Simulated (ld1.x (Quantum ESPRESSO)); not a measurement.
**Pseudopotential generation for Ni: ultrasoft, PBEsol**

Aim: build the potential from the settings below, then test how well it stands in for the atom: other configurations, scattering, ghost states and the plane-wave cutoff that it needs.

The numbers are computed with ld1.x (Quantum ESPRESSO) 7.5 (PBEsol, scalar-relativistic, spin-unpolarised reference atom).

### 1 Starting point

The settings as typed:

```
element                 : nickel (Ni, Z = 28)
type                    : ultrasoft
frozen core             : [Ar]
valence charge          : 10
reference configuration : 3d8 4s2 4p0
partial waves           : 4s (bound): rcut 1.75, rcutus 2.15 bohr; 4s channel at 0.8 Ry: rcut 1.75, rcutus 2.15 bohr; 4p (bound, empty): rcut 2.25, rcutus 2.80 bohr; 4p channel at 0.9 Ry: rcut 2.25, rcutus 2.80 bohr; 3d (bound): rcut 0.75, rcutus 1.00 bohr; 3d channel at 3.35 Ry: rcut 0.75, rcutus 1.00 bohr
local potential         : all-electron potential smoothed inside 1.85 bohr (lloc = -1)
core correction         : Bessel-smoothed model core, default radius (core density twice the valence density)
augmentation charge     : PSQ, inside the norm-conserving radii
```

An earlier all-electron run gives the scale for the radii.

All-electron outer shells of the reference configuration (PBEsol, scalar-relativistic, ld1.x):

| shell | level (eV) | outermost node (bohr) | outermost maximum (bohr) |
| --- | --- | --- | --- |
| 3s | -110.78 | 0.30 | 0.64 |
| 3p | -71.25 | 0.27 | 0.65 |
| 3d | -8.90 | – | 0.63 |
| 4s | -5.66 | 0.92 | 2.24 |
| 4p | -1.19 | 1.00 | 3.14 |

### 2 The generation run

The input, Ni.in:

```
 &input
   title='Ni', zed=28., rel=1, dft='PBESOL', iswitch=3,
   config='[Ar] 3d8 4s2 4p0',
   nld=3, rlderiv=3.05, eminld=-3.0, emaxld=5.0, deld=0.02
 /
 &inputp
   pseudotype=3, tm=.true., lloc=-1, rcloc=1.85,
   nlcc=.true., new_core_ps=.true.,
   which_augfun='PSQ', rmatch_augfun_nc=.true.,
   file_pseudopw='Ni.UPF', file_wfcaegen='ae.wfc', file_wfcncgen='nc.wfc', file_beta='beta', file_chi='chi', file_wfcusgen='us.wfc'
 /
6
4S  1  0   2.00   0.00  1.75  2.15  0.0
4S  1  0   0.00   0.80  1.75  2.15  0.0
4P  2  1   0.00   0.00  2.25  2.80  0.0
4P  2  1   0.00   0.90  2.25  2.80  0.0
3D  3  2   8.00   0.00  0.75  1.00  0.0
3D  3  2   0.00   3.35  0.75  1.00  0.0
 &test
   configts(1)='3d8 4s2 4p0'
 /
```

Run with:

```console
ld1.x < Ni.in > Ni.out
```

Output in Ni.out (without the banner and most projector matrices):

```text
     Program LD1 v.7.5
     --------------------------- All-electron run ----------------------------

     Ni
     scalar relativistic calculation

     atomic number is 28.00
     dft =PBESOL   lsd =0 sic =0 latt =0  beta=0.20 tr2=1.0E-14
     Exchange-correlation= PBESOL
                           (   1   4  10   8   0   0   0)
     mesh =1195 r(mesh) =  98.77016 a.u. xmin = -7.00 dx = 0.01250
     1 Ry =  13.60569312 eV, c = 137.03599908

     n l     nl                  e(Ry)          e(Ha)          e(eV)
     1 0     1S 1( 2.00)      -603.0081      -301.5041     -8204.3437
     2 0     2S 1( 2.00)       -72.0919       -36.0459      -980.8602
     2 1     2P 1( 6.00)       -62.0452       -31.0226      -844.1684
     3 0     3S 1( 2.00)        -8.1420        -4.0710      -110.7772
     3 1     3P 1( 6.00)        -5.2371        -2.6186       -71.2545
     3 2     3D 1( 8.00)        -0.6542        -0.3271        -8.9004
     4 0     4S 1( 2.00)        -0.4162        -0.2081        -5.6621
     4 1     4P 1( 0.00)        -0.0876        -0.0438        -1.1922

     final scf error:  5.0E-15 reached in  39 iterations

     Etot =   -3038.473244 Ry,   -1519.236622 Ha,  -41340.534516 eV

     Ekin =    3080.334450 Ry,    1540.167225 Ha,   41910.085242 eV
     Encl =   -7295.645835 Ry,   -3647.822917 Ha,  -99262.318363 eV
     Eh   =    1300.641018 Ry,     650.320509 Ha,   17696.122551 eV
     Exc  =    -123.802877 Ry,     -61.901438 Ha,   -1684.423945 eV

     normalization and overlap integrals

     s(1S/1S) =  1.000000  <r> =   0.0541  <r2> =    0.0039  r(max) =   0.0353
     s(2S/2S) =  1.000000  <r> =   0.2451  <r2> =    0.0709  r(max) =   0.2055
     s(2P/2P) =  1.000000  <r> =   0.2154  <r2> =    0.0570  r(max) =   0.1641
     s(3S/3S) =  1.000000  <r> =   0.7406  <r2> =    0.6339  r(max) =   0.6410
     s(3P/3P) =  1.000000  <r> =   0.7790  <r2> =    0.7171  r(max) =   0.6491
     s(3D/3D) =  1.000000  <r> =   1.0113  <r2> =    1.3894  r(max) =   0.6252
     s(4S/4S) =  1.000000  <r> =   2.7945  <r2> =    9.1358  r(max) =   2.2374
     s(4P/4P) =  1.000000  <r> =   4.3319  <r2> =   22.9842  r(max) =   3.1355

     ------------------------ End of All-electron run ------------------------

     --------------------- Generating US pseudopotential ---------------------

      Generating local potential from pseudized AE potential:
      Matching radius rcloc =   1.8500

      Local pseudo, rcloc= 1.855 Estimated cut-off energy=     7.14 Ry

      Computing core charge for nlcc:

       r > 0.39 : true rho core
      Core charge pseudized with two Bessel functions
      Integrated core pseudo-charge :  12.73
      Wfc-us  4S rcutus= 2.155  Estimated cut-off energy=     9.46 Ry
      Wfc-us  4S rcutus= 2.155  Estimated cut-off energy=    11.61 Ry
      Wfc-us  4P rcutus= 2.767  Estimated cut-off energy=     9.61 Ry
      Wfc-us  4P rcutus= 2.767  Estimated cut-off energy=    11.87 Ry
      Wfc-us  3D rcutus= 0.993  Estimated cut-off energy=   115.68 Ry
      Wfc-us  3D rcutus= 0.993  Estimated cut-off energy=   151.27 Ry

     Q pseudized with Bessel functions
     Expected ecutrho=     723.1230 due to l1=  2   l2=  2

     ------------------- End of pseudopotential generation -------------------

     [... the all-electron block is printed once more ...]


     Computing logarithmic derivative in   3.03911
     Computing logarithmic derivative in   3.03911
     Computing the partial wave expansion
     R is outside the sphere for l=    0 j= 0.00
     R is outside the sphere for l=    0 j= 0.00
     R is outside the sphere for l=    1 j= 0.00
     R is outside the sphere for l=    1 j= 0.00
     R is outside the sphere for l=    2 j= 0.00
     R is outside the sphere for l=    2 j= 0.00

     ---------------------- Testing the pseudopotential ----------------------

     Ni
     scalar relativistic calculation

     atomic number is 28.00   valence charge is 10.00
     dft =PBESOL   lsd =0 sic =0 latt =0  beta=0.20 tr2=1.0E-14
     mesh =1195 r(mesh) =  98.77016 xmin = -7.00 dx = 0.01250

     n l     nl             e AE (Ry)        e PS (Ry)    De AE-PS (Ry)
     3 2     3D   1( 8.00)       -0.65417       -0.65417        0.00000
     1 0     4S   1( 2.00)       -0.41616       -0.41616        0.00000
     2 1     4P   1( 0.00)       -0.08762       -0.08762        0.00000

     eps = 4.6E-15  iter =  4

     Etot =   -3038.473244 Ry,   -1519.236622 Ha,  -41340.534516 eV
     Etotps =  -115.640354 Ry,     -57.820177 Ha,   -1573.367167 eV

     Ekin =      76.020076 Ry,      38.010038 Ha,    1034.305824 eV
     Encl =    -170.744000 Ry,     -85.372000 Ha,   -2323.090464 eV
     Ehrt =      74.253539 Ry,      37.126770 Ha,    1010.270866 eV
     Ecxc =     -56.725211 Ry,     -28.362605 Ha,    -771.785810 eV
     (Ecc =     -37.153738 Ry,     -18.576869 Ha,    -505.502352 eV)
     Epseu=     -38.444758 Ry,     -19.222379 Ha,    -523.067583 eV

     ---------------------- End of pseudopotential test ----------------------
```

It took 2.7 s on 1 thread of AMD EPYC 9R45, shared host. This counts the later configuration tests of the new file too.

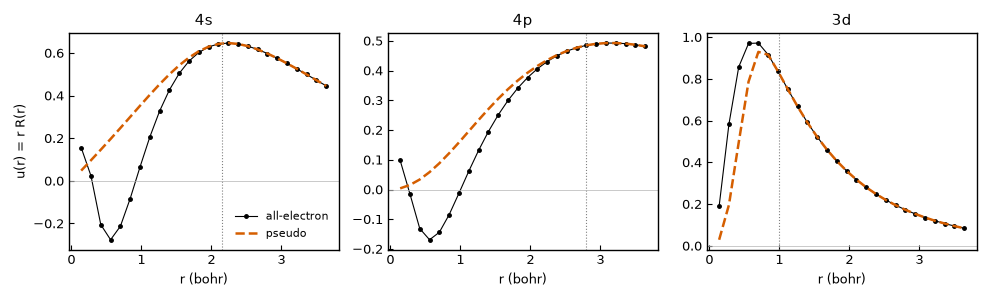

Bound waves of the atom and their pseudo partners (4s, 4p, 3d), with the matching radii dotted. The curves join 26 sampled radii, too few to resolve the innermost nodes.

### 3 Testing the new file in other configurations

The input, Ni.test.in:

```
 &input
   title='Ni', zed=28., rel=1, dft='PBESOL', iswitch=2,
   config='[Ar] 3d8 4s2 4p0'
 /
 &test
   file_pseudo='Ni.UPF', nconf=8,
   configts(1)='3d8 4s2 4p0',
   configts(2)='3d8 4s1 4p0',
   configts(3)='3d8 4s0 4p0',
   configts(4)='3d7 4s0 4p0',
   configts(5)='3d7 4s2 4p0',
   configts(6)='3d8 4s0 4p1',
   configts(7)='3d8 4s1 4p1',
   configts(8)='3d9 4s1 4p0'
 /
```

Run with:

```console
ld1.x < Ni.test.in > Ni.test.out
```

Ni.test.out, the pseudopotential blocks:

```text
     ---------------------- Testing the pseudopotential ----------------------

     Ni
     scalar relativistic calculation

     atomic number is 28.00   valence charge is 10.00
     dft =PBESOL   lsd =0 sic =0 latt =0  beta=0.20 tr2=1.0E-14
     mesh =1195 r(mesh) =  98.77016 xmin = -7.00 dx = 0.01250

     n l     nl             e AE (Ry)        e PS (Ry)    De AE-PS (Ry)
     3 2     3D   1( 8.00)       -0.65417       -0.65417        0.00000
     1 0     4S   1( 2.00)       -0.41616       -0.41616        0.00000
     2 1     4P   1( 0.00)       -0.08762       -0.08762        0.00000

     eps = 4.6E-15  iter =  4

     Etot =   -3038.473244 Ry,   -1519.236622 Ha,  -41340.534517 eV
     Etotps =  -115.640354 Ry,     -57.820177 Ha,   -1573.367167 eV

     Ekin =      76.020076 Ry,      38.010038 Ha,    1034.305824 eV
     Encl =    -170.744000 Ry,     -85.372000 Ha,   -2323.090465 eV
     Ehrt =      74.253539 Ry,      37.126770 Ha,    1010.270866 eV
     Ecxc =     -56.725211 Ry,     -28.362605 Ha,    -771.785810 eV
     (Ecc =     -37.153738 Ry,     -18.576869 Ha,    -505.502352 eV)
     Epseu=     -38.444758 Ry,     -19.222379 Ha,    -523.067583 eV

     ---------------------- End of pseudopotential test ----------------------

     ---------------------- Testing the pseudopotential ----------------------

     Ni
     scalar relativistic calculation

     atomic number is 28.00   valence charge is 10.00
     dft =PBESOL   lsd =0 sic =0 latt =0  beta=0.20 tr2=1.0E-14
     mesh =1195 r(mesh) =  98.77016 xmin = -7.00 dx = 0.01250

     n l     nl             e AE (Ry)        e PS (Ry)    De AE-PS (Ry)
     3 2     3D   1( 8.00)       -1.31961       -1.31809       -0.00152
     1 0     4S   1( 1.00)       -0.96845       -0.96900        0.00056
     2 1     4P   1( 0.00)       -0.55314       -0.55382        0.00068

     eps = 7.1E-15  iter = 10

     Etot =   -3037.787020 Ry,   -1518.893510 Ha,  -41331.197968 eV
     Etotps =  -114.953843 Ry,     -57.476921 Ha,   -1564.026708 eV
     dEtot_ae =       0.686224 Ry
     dEtot_ps =       0.686511 Ry,   Delta E=      -0.000287 Ry

     Ekin =      76.588668 Ry,      38.294334 Ha,    1042.041908 eV
     Encl =    -164.008759 Ry,     -82.004379 Ha,   -2231.452838 eV
     Ehrt =      67.981644 Ry,      33.990822 Ha,     924.937386 eV
     Ecxc =     -56.348592 Ry,     -28.174296 Ha,    -766.661646 eV
     (Ecc =     -37.153738 Ry,     -18.576869 Ha,    -505.502352 eV)
     Epseu=     -39.166804 Ry,     -19.583402 Ha,    -532.891519 eV

     ---------------------- End of pseudopotential test ----------------------

     ---------------------- Testing the pseudopotential ----------------------

     Ni
     scalar relativistic calculation

     atomic number is 28.00   valence charge is 10.00
     dft =PBESOL   lsd =0 sic =0 latt =0  beta=0.20 tr2=1.0E-14
     mesh =1195 r(mesh) =  98.77016 xmin = -7.00 dx = 0.01250

     n l     nl             e AE (Ry)        e PS (Ry)    De AE-PS (Ry)
     3 2     3D   1( 8.00)       -2.08291       -2.07993       -0.00298
     1 0     4S   1( 0.00)       -1.57641       -1.57863        0.00222
     2 1     4P   1( 0.00)       -1.08772       -1.09065        0.00292

     eps = 2.1E-15  iter =  8

     Etot =   -3036.518386 Ry,   -1518.259193 Ha,  -41313.937317 eV
     Etotps =  -113.683826 Ry,     -56.841913 Ha,   -1546.747254 eV
     dEtot_ae =       1.954858 Ry
     dEtot_ps =       1.956528 Ry,   Delta E=      -0.001669 Ry

     Ekin =      77.327972 Ry,      38.663986 Ha,    1052.100655 eV
     Encl =    -156.209564 Ry,     -78.104782 Ha,   -2125.339388 eV
     Ehrt =      61.451073 Ry,      30.725537 Ha,     836.084447 eV
     Ecxc =     -55.968371 Ry,     -27.984186 Ha,    -761.488484 eV
     (Ecc =     -37.153738 Ry,     -18.576869 Ha,    -505.502352 eV)
     Epseu=     -40.284936 Ry,     -20.142468 Ha,    -548.104483 eV

     ---------------------- End of pseudopotential test ----------------------

     ---------------------- Testing the pseudopotential ----------------------

     Ni
     scalar relativistic calculation

     atomic number is 28.00   valence charge is 10.00
     dft =PBESOL   lsd =0 sic =0 latt =0  beta=0.20 tr2=1.0E-14
     mesh =1195 r(mesh) =  98.77016 xmin = -7.00 dx = 0.01250

     n l     nl             e AE (Ry)        e PS (Ry)    De AE-PS (Ry)
     3 2     3D   1( 7.00)       -3.45662       -3.49019        0.03358  !
     1 0     4S   1( 0.00)       -2.43992       -2.44398        0.00406
     2 1     4P   1( 0.00)       -1.84973       -1.84697       -0.00276

     eps = 2.1E-15  iter =  7

     Etot =   -3033.766837 Ry,   -1516.883419 Ha,  -41276.500594 eV
     Etotps =  -110.919976 Ry,     -55.459988 Ha,   -1509.143148 eV
     dEtot_ae =       4.706407 Ry
     dEtot_ps =       4.720378 Ry,   Delta E=      -0.013972 Ry

     Ekin =      72.772548 Ry,      36.386274 Ha,     990.120956 eV
     Encl =    -141.604367 Ry,     -70.802184 Ha,   -1926.625569 eV
     Ehrt =      50.650618 Ry,      25.325309 Ha,     689.136759 eV
     Ecxc =     -54.566549 Ry,     -27.283274 Ha,    -742.415715 eV
     (Ecc =     -37.153738 Ry,     -18.576869 Ha,    -505.502352 eV)
     Epseu=     -38.172225 Ry,     -19.086113 Ha,    -519.359580 eV

     ---------------------- End of pseudopotential test ----------------------

     ---------------------- Testing the pseudopotential ----------------------

     Ni
     scalar relativistic calculation

     atomic number is 28.00   valence charge is 10.00
     dft =PBESOL   lsd =0 sic =0 latt =0  beta=0.20 tr2=1.0E-14
     mesh =1195 r(mesh) =  98.77016 xmin = -7.00 dx = 0.01250

     n l     nl             e AE (Ry)        e PS (Ry)    De AE-PS (Ry)
     3 2     3D   1( 7.00)       -1.76634       -1.79385        0.02751  !
     1 0     4S   1( 2.00)       -1.10409       -1.10382       -0.00027
     2 1     4P   1( 0.00)       -0.64347       -0.63962       -0.00384

     eps = 6.3E-16  iter =  9

     Etot =   -3037.286252 Ry,   -1518.643126 Ha,  -41324.384668 eV
     Etotps =  -114.442109 Ry,     -57.221054 Ha,   -1557.064214 eV
     dEtot_ae =       1.186992 Ry
     dEtot_ps =       1.198245 Ry,   Delta E=      -0.011253 Ry

     Ekin =      71.943926 Ry,      35.971963 Ha,     978.846986 eV
     Encl =    -158.922263 Ry,     -79.461131 Ha,   -2162.247535 eV
     Ehrt =      64.141002 Ry,      32.070501 Ha,     872.682790 eV
     Ecxc =     -55.556073 Ry,     -27.778037 Ha,    -755.878881 eV
     (Ecc =     -37.153738 Ry,     -18.576869 Ha,    -505.502352 eV)
     Epseu=     -36.048702 Ry,     -18.024351 Ha,    -490.467575 eV

     ---------------------- End of pseudopotential test ----------------------

     ---------------------- Testing the pseudopotential ----------------------

     Ni
     scalar relativistic calculation

     atomic number is 28.00   valence charge is 10.00
     dft =PBESOL   lsd =0 sic =0 latt =0  beta=0.20 tr2=1.0E-14
     mesh =1195 r(mesh) =  98.77016 xmin = -7.00 dx = 0.01250

     n l     nl             e AE (Ry)        e PS (Ry)    De AE-PS (Ry)
     3 2     3D   1( 8.00)       -1.43640       -1.43648        0.00008
     1 0     4S   1( 0.00)       -1.04082       -1.04108        0.00026
     2 1     4P   1( 1.00)       -0.61650       -0.61705        0.00055

     eps = 5.3E-15  iter = 10

     Etot =   -3037.367138 Ry,   -1518.683569 Ha,  -41325.485179 eV
     Etotps =  -114.534136 Ry,     -57.267068 Ha,   -1558.316301 eV
     dEtot_ae =       1.106106 Ry
     dEtot_ps =       1.106218 Ry,   Delta E=      -0.000112 Ry

     Ekin =      77.347844 Ry,      38.673922 Ha,    1052.371029 eV
     Encl =    -162.743920 Ry,     -81.371960 Ha,   -2214.243829 eV
     Ehrt =      66.931632 Ry,      33.465816 Ha,     910.651241 eV
     Ecxc =     -56.245992 Ry,     -28.122996 Ha,    -765.265705 eV
     (Ecc =     -37.153738 Ry,     -18.576869 Ha,    -505.502352 eV)
     Epseu=     -39.823700 Ry,     -19.911850 Ha,    -541.829036 eV

     ---------------------- End of pseudopotential test ----------------------

     ---------------------- Testing the pseudopotential ----------------------

     Ni
     scalar relativistic calculation

     atomic number is 28.00   valence charge is 10.00
     dft =PBESOL   lsd =0 sic =0 latt =0  beta=0.20 tr2=1.0E-14
     mesh =1195 r(mesh) =  98.77016 xmin = -7.00 dx = 0.01250

     n l     nl             e AE (Ry)        e PS (Ry)    De AE-PS (Ry)
     3 2     3D   1( 8.00)       -0.79571       -0.79614        0.00043
     1 0     4S   1( 1.00)       -0.50666       -0.50660       -0.00006
     2 1     4P   1( 1.00)       -0.15516       -0.15520        0.00004

     eps = 7.6E-15  iter =  8

     Etot =   -3038.132919 Ry,   -1519.066460 Ha,  -41335.904168 eV
     Etotps =  -115.300034 Ry,     -57.650017 Ha,   -1568.736878 eV
     dEtot_ae =       0.340324 Ry
     dEtot_ps =       0.340320 Ry,   Delta E=       0.000004 Ry

     Ekin =      76.672335 Ry,      38.336167 Ha,    1043.180259 eV
     Encl =    -169.255195 Ry,     -84.627598 Ha,   -2302.834244 eV
     Ehrt =      72.904343 Ry,      36.452171 Ha,     991.914115 eV
     Ecxc =     -56.609563 Ry,     -28.304781 Ha,    -770.212339 eV
     (Ecc =     -37.153738 Ry,     -18.576869 Ha,    -505.502352 eV)
     Epseu=     -39.011954 Ry,     -19.505977 Ha,    -530.784669 eV

     ---------------------- End of pseudopotential test ----------------------

     ---------------------- Testing the pseudopotential ----------------------

     Ni
     scalar relativistic calculation

     atomic number is 28.00   valence charge is 10.00
     dft =PBESOL   lsd =0 sic =0 latt =0  beta=0.20 tr2=1.0E-14
     mesh =1195 r(mesh) =  98.77016 xmin = -7.00 dx = 0.01250

     n l     nl             e AE (Ry)        e PS (Ry)    De AE-PS (Ry)
     3 2     3D   1( 9.00)       -0.34286       -0.33748       -0.00538  !
     1 0     4S   1( 1.00)       -0.33024       -0.33300        0.00275
     2 1     4P   1( 0.00)       -0.05116       -0.05275        0.00159

     eps = 5.8E-15  iter =  9

     Etot =   -3038.591457 Ry,   -1519.295729 Ha,  -41342.142892 eV
     Etotps =  -115.753279 Ry,     -57.876640 Ha,   -1574.903595 eV
     dEtot_ae =      -0.118213 Ry
     dEtot_ps =      -0.112925 Ry,   Delta E=      -0.005288 Ry

     Ekin =      79.106435 Ry,      39.553217 Ha,    1076.297873 eV
     Encl =    -174.344533 Ry,     -87.172267 Ha,   -2372.078219 eV
     Ehrt =      77.122933 Ry,      38.561467 Ha,    1049.310963 eV
     Ecxc =     -57.235057 Ry,     -28.617528 Ha,    -778.722618 eV
     (Ecc =     -37.153738 Ry,     -18.576869 Ha,    -505.502352 eV)
     Epseu=     -40.403057 Ry,     -20.201528 Ha,    -549.711594 eV

     ---------------------- End of pseudopotential test ----------------------
```

Excitation and ionisation energies from 3d8 4s2 4p0, with the error of the potential.

```tsv
valence configuration	charge	ΔE all-electron (eV)	error AE − PS (meV)
3d8 4s1 4p0	+1	9.337	-3.9
3d8 4s0 4p0	+2	26.597	-23
3d7 4s0 4p0	+3	64.034	-190
3d7 4s2 4p0	+1	16.150	-153
3d8 4s0 4p1	+1	15.049	-1.5
3d8 4s1 4p1	0	4.630	+0.1
3d9 4s1 4p0	0	-1.608	-72
```

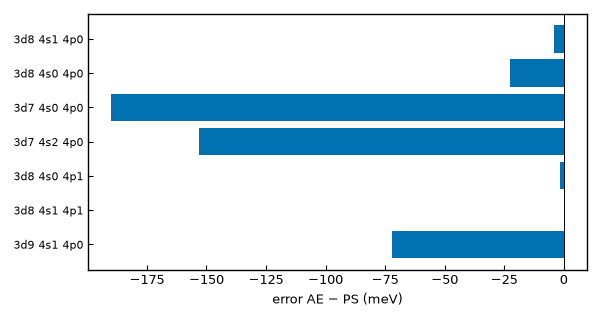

Error of the potential in each test configuration.

### 4 Scattering by logarithmic derivatives

Taken from the files of the generation run. The phase is arctan(r·u′/u) with u = r·R, unwrapped, with energies in Ry. A pole is an energy at which the radial function vanishes at the test radius. The pseudo phase is shifted by a multiple of π to meet the all-electron one at the reference energy. Levels narrower than the energy grid can be missing from the poles. The last column is the largest difference on the grid between −1 and +1 Ry.

```tsv
channel	radius (bohr)	reference (Ry)	poles AE	poles PS	window around the reference with phases within 0.05 rad (Ry)	largest difference near zero (rad)
s	3.04	-0.42	0.42	0.42	below 4.9	0.000
p	3.04	-0.09	1.26	1.26	below 3.1	0.000
d	3.04	-0.65	-0.61, 2.80	-0.61, 2.80	the whole range	0.001
```

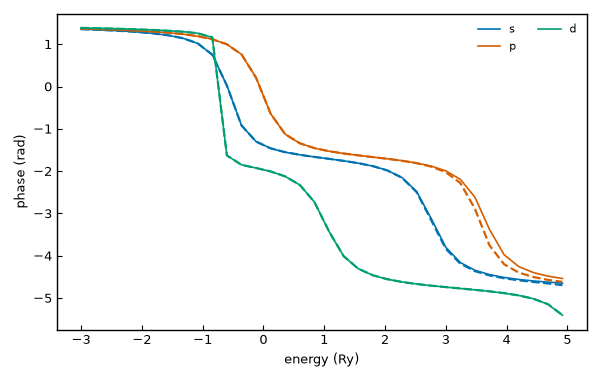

Phases by channel: all-electron solid, pseudo dashed.

### 5 Plane-wave convergence, by spherical Bessel functions

This step uses the generator's waves and projectors in a separate script. Basis: spherical Bessel functions vanishing at 20 bohr, q² up to the cutoff; potential fixed at the reference.

All-electron valence levels (Ry): 4s -0.4162, 4p -0.0876, 3d -0.6542. The lowest levels of each channel (Ry) by cutoff; the last column sums, over occupied levels, occupation times the distance from the level at 400 Ry. A positive value at high cutoff is not a bound level.

```csv
cutoff (Ry),s #1,p #1,d #1,f #1,Σ f·Δε (mRy)
8,-0.4160,-0.0875,0.0636,0.1135,5743.5
18,-0.4162,-0.0876,0.0631,0.1135,5738.5
30,-0.4162,-0.0876,0.0614,0.1135,5725.4
50,-0.4162,-0.0876,-0.2675,0.1135,3094.2
80,-0.4162,-0.0876,-0.6147,0.1135,316.2
120,-0.4162,-0.0876,-0.6529,0.1135,10.6
140,-0.4162,-0.0876,-0.6532,0.1135,8.6
180,-0.4162,-0.0876,-0.6541,0.1135,1.5
230,-0.4162,-0.0876,-0.6541,0.1135,0.9
300,-0.4162,-0.0876,-0.6542,0.1135,0.2
400,-0.4162,-0.0876,-0.6542,0.1135,0.0
```

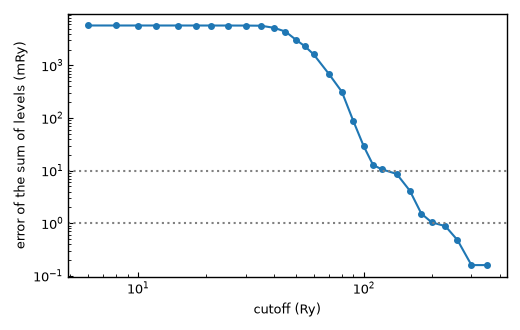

Occupation-weighted error of the valence levels against the cutoff; the dotted lines mark 10 and 1 mRy.

The sum stays within 10 mRy from 140 Ry and within 1 mRy from 230 Ry. The sum leaves out empty levels, which can need more. Ghost test: no level below the all-electron spectrum of its channel (s, p, d, f tested).

### 6 Outcome

| quantity | value |
| --- | --- |
| cutoffs for 10 and 1 mRy, occupied levels | 140 Ry and 230 Ry |
| bound ghosts | none found |
| largest test error (AE − PS) | -190 meV, for 3d7 4s0 4p0 |
| largest phase difference near zero energy, channels read | 0.001 rad |
| lowest eigenvalue of the overlap (Bessel basis) | 0.394 (s) |
| density cutoff estimated by the generator | 723 Ry |

The worst unpolarised test, 3d7 4s0 4p0, is off by 190 meV on 64.0 eV; by total energies transferability rates as fair for so large an energy. That test lies far up in energy; among those under 40 eV, nearer to bonding, the largest error is 153 meV. It counts as very hard, with 140 Ry needed at the looser tolerance. The slowest occupied level is 3d: taken alone it needs 160 Ry to come within 1 mRy, against 8 Ry for 4s. It is free of bound ghosts as far as tested. Near zero energy the phases of the channels with partial waves agree within 0.001 rad.
